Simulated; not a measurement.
**C₂H₉N₂Ta: density, localisation and related maps**

Input file:

```
crystal:
  periodic: [false, false, false]
  atoms:
    - {symbol: C, position_ang: [-1.948970, -0.244099, -0.396692]}
    - {symbol: Ta, position_ang: [0.108505, 0.332616, 0.004891]}
    - {symbol: C, position_ang: [1.085489, -1.249833, 1.131196]}
    - {symbol: N, position_ang: [0.083780, 1.782835, 1.009727]}
    - {symbol: N, position_ang: [1.088479, 0.758700, -1.661114]}
    - {symbol: H, position_ang: [-2.441872, -0.521584, 0.543408]}
    - {symbol: H, position_ang: [-2.544161, 0.553454, -0.849762]}
    - {symbol: H, position_ang: [-1.989061, -1.115232, -1.064258]}
    - {symbol: H, position_ang: [0.484387, -1.493977, 2.016022]}
    - {symbol: H, position_ang: [2.084617, -0.980458, 1.484420]}
    - {symbol: H, position_ang: [1.176201, -2.162639, 0.527337]}
    - {symbol: H, position_ang: [0.057234, 2.596271, 1.600417]}
    - {symbol: H, position_ang: [1.509554, 1.637107, -1.920796]}
    - {symbol: H, position_ang: [1.232817, 0.077539, -2.395994]}
basis:
  gaussian: {orbitals: def2-TZVPP}
hamiltonian: {xc: pbe0, dispersion: d4}
output: {orbitals: {seedname: orbitals}}
```

Launched as:

```sh
dft run in.yaml --threads 4 --pin off --events-out ev --progress --plain --max-ram 11315MiB
```

Geometry: PBE0-D4/def2-TZVP; core potentials replace the inner electrons of Ta.

All numbers below come from RKS PBE0-D4/def2-TZVPP.

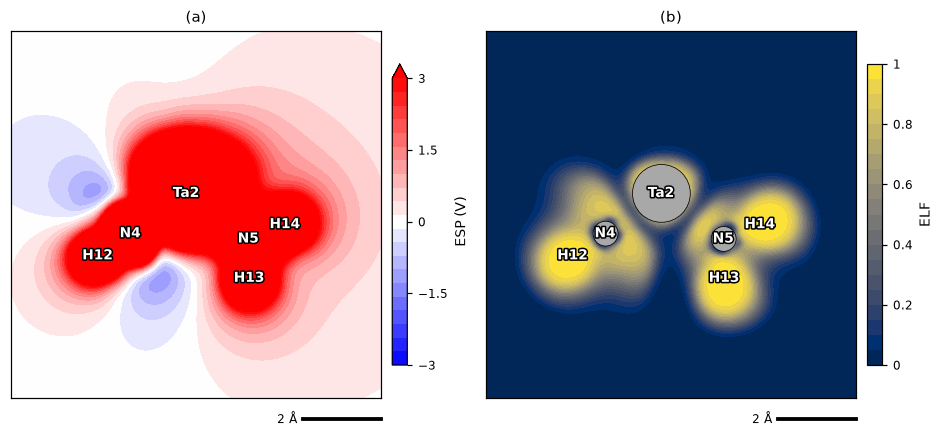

Figure 1. (a) molecular electrostatic potential; (b) electron localisation function on the plane of atoms H13, N5 and H14. Grey discs cover the atomic cores in the ELF map.

What do the fields say about this system?

Answer. The plane passes through Ta, N and H nuclei. Ta–N (1.76 Å): the ELF peaks at about 0.80 in the valence shell of N, 0.5 Å from its nucleus, and drops to about 0.30 between the two atoms. N–H (1.01 Å): the ELF climbs to about 1 towards the hydrogen, as it does in any bond to H; a covalent bond by its length. Ta–N (1.98 Å): the ELF peaks at about 0.90 in the valence shell of N, 0.6 Å from its nucleus, and is about 0.30 at the midpoint. In this plane, outside the dense part of the molecule, the potential is most negative (−1.2 V) near N4.

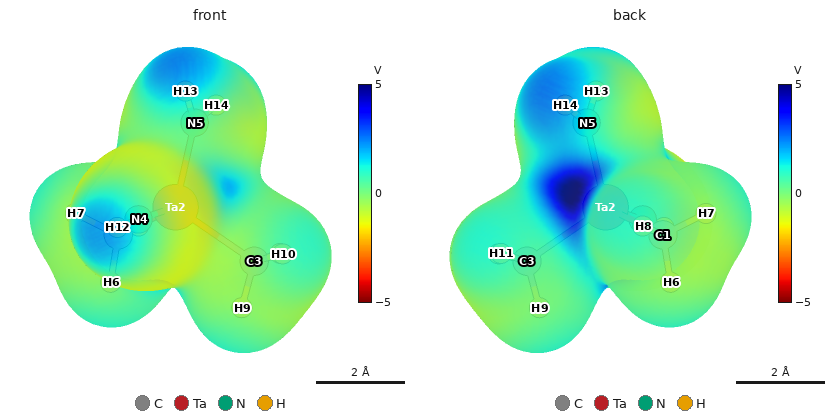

Figure 2. The molecular electrostatic potential painted on the density surface at 0.004 e/bohr³, seen from the front and from behind; red is negative and blue positive.

Describe the electrostatic potential map.

Answer. The most negative region (about −1.3 V) lies over N4, the most positive (about +4.8 V) over Ta2. N4 is a likely acceptor of a hydrogen bond.

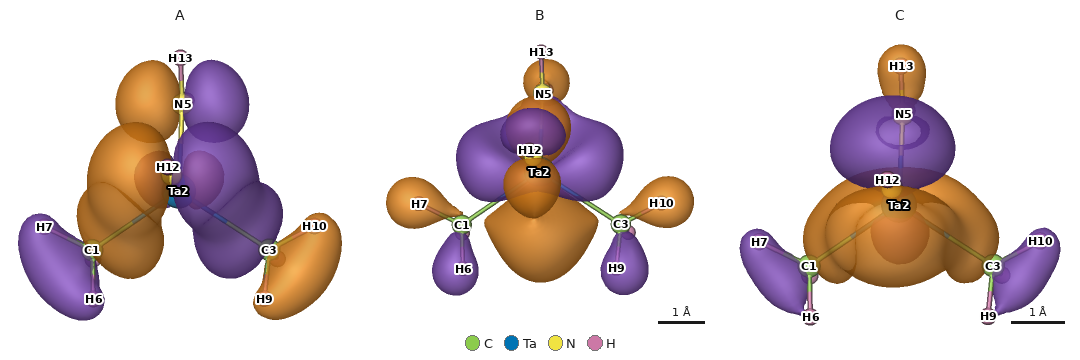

Figure 3. Three frontier orbitals at ±0.08 Å⁻³ᐟ² (orange and purple are the two phases), in no order.

Order the three orbitals by energy and name them.

Answer. C is the HOMO−1 (−7.44 eV). By Hirshfeld shares it lies mainly on N4 (about 55 %) and Ta2 (about 25 %). A is the HOMO (−7.03 eV). Its weight (Hirshfeld) is mainly on N4 (about 30 %), Ta2 (about 20 %), C1 (about 15 %), C3 (about 15 %) and N5 (about 10 %). B is the LUMO (−0.79 eV). By Hirshfeld shares it lies mainly on Ta2 (about 65 %), N4 (about 5 %), C1 (about 5 %) and C3 (about 5 %).

What is the HOMO–LUMO gap?

Answer. 6.24 eV between the orbital energies.

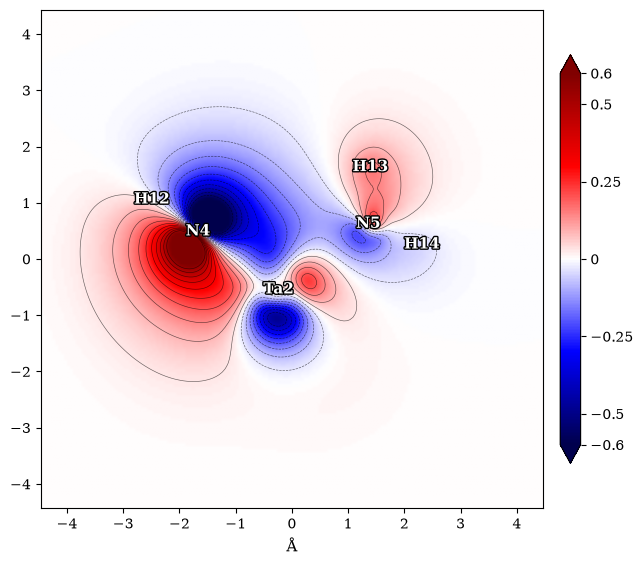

Figure 4. The HOMO−1 on the plane of atoms Ta2, N5 and H14 (values in Å⁻³ᐟ²; the overall sign is arbitrary).

Where does this orbital lie, and at what energy?

Answer. By Hirshfeld shares it lies mainly on N4 (about 55 %) and Ta2 (about 25 %). Its energy is −7.44 eV.

The PBE0-D4/def2-TZVPP single point behind this (14 atoms in its input) took 3.6 s on 4 threads of Arm Neoverse V2. The host was shared with other jobs. The program was a development build.
